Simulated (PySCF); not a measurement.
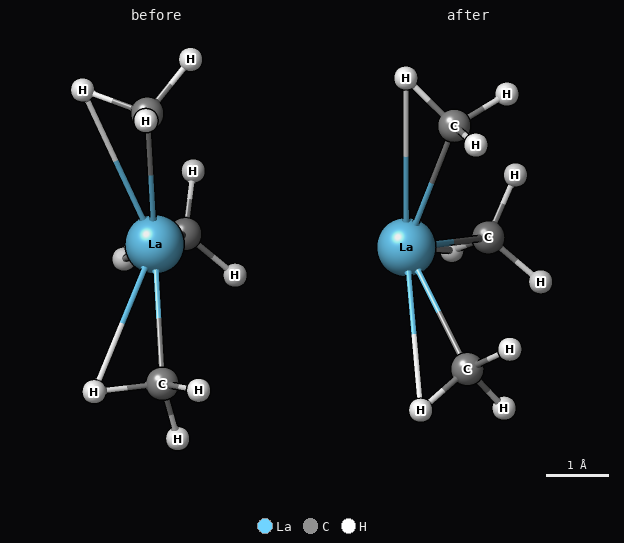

The structure of C3H9La before (left) and after (right) a relaxation, at one scale.

A ball-and-stick model, seen from a free direction.

The start is a saddle point found before, displaced along its imaginary mode.

The calculation used RKS r2SCAN, La def2-SVP with ECP46, C def2-SVP, H def2-SVP; non-relativistic Hamiltonian with scalar-relativistic core potentials; density fitting in PySCF. Settings: symmetry kept (C3).

Q: What changed between the two?

A: The energy falls by 0.343 eV in 17 geometry steps. Largest force component: 0.9 eV/Å at the start, 0.019 eV/Å at the end. The La atom moves most after the best rigid fit: 0.98 Å. Largest moves by element: La 0.98 Å, H 0.71 Å, C 0.28 Å. Among the contacts that change: H–La 2.959 → 3.118 Å, C–H 1.151 → 1.109 Å, C–La 2.532 → 2.499 Å, C–H 1.115 → 1.108 Å. Bond angles that change, for instance: C–La–C 119.6° → 104.0°, La–C–H 100.0° → 113.9°, La–C–H 119.8° → 111.3°.

Run time: the PySCF run behind this (13 atoms in its input) needed 2.6 min on 2 threads of AMD EPYC 7R43 (Zen 3). The host was shared, so the time is rough.
